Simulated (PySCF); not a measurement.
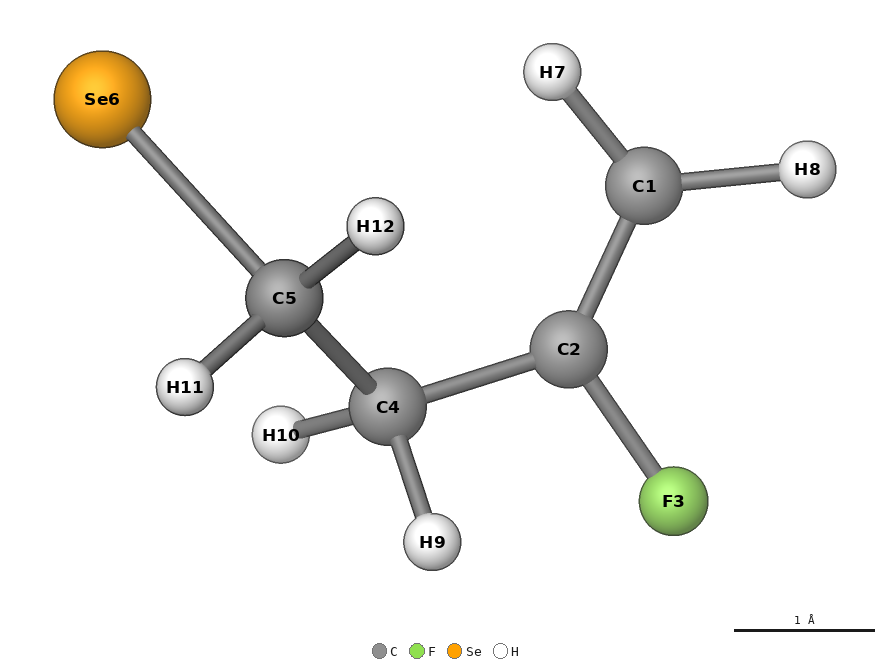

The species has charge −1 and is a spin singlet. Geometry: a frame of a GFN2-xTB molecular-dynamics simulation, not a minimum.

Give these bond angles: C1–C2–F3, C1–C2–C4, C2–C1–H8, C2–C4–C5, C2–C4–H9, C2–C4–H10, F3–C2–C4, C4–C5–H11, C4–C5–H12, C5–C4–H9, C5–C4–H10, Se6–C5–H12.

| angle | degrees |
| --- | --- |
| C1–C2–F3 | 120.5 |
| C1–C2–C4 | 130.9 |
| C2–C1–H8 | 120.5 |
| C2–C4–C5 | 116.2 |
| C2–C4–H9 | 94.1 |
| C2–C4–H10 | 123.0 |
| F3–C2–C4 | 108.1 |
| C4–C5–H11 | 109.1 |
| C4–C5–H12 | 115.3 |
| C5–C4–H9 | 106.4 |
| C5–C4–H10 | 105.5 |
| Se6–C5–H12 | 106.1 |

The PBE0/pcSseg-1 NMR shielding run behind this (12 atoms in its input) took 48 s of wall time on one thread (processor not recorded).
